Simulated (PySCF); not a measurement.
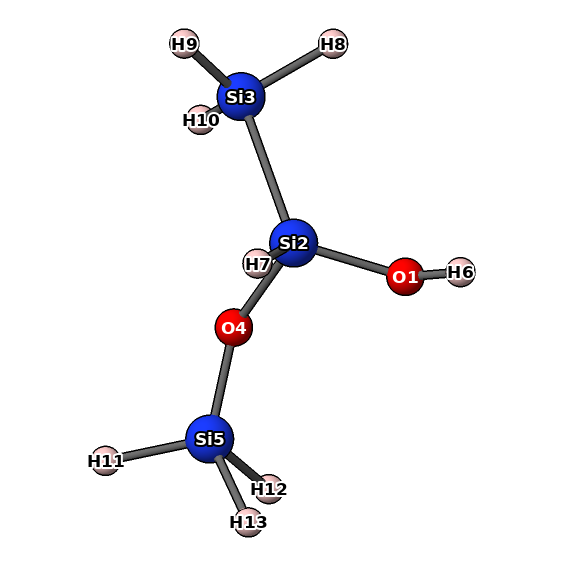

The questions are on isotropic NMR shieldings of the O atoms. Geometry: a frame of a GFN2-xTB molecular-dynamics simulation, not a minimum. Properties computed with GIAO PBE0/pcSseg-1 NMR shielding, non-relativistic, gas phase (PySCF 2.14.0).

List the isotropic NMR shieldings of the O atoms.

```json
{"atom": "O1", "σ (ppm)": "293.0"}
{"atom": "O4", "σ (ppm)": "289.7"}
```

The PBE0/pcSseg-1 NMR shielding run behind this (13 atoms in its input) took 31 s of wall time on one thread (processor not recorded).
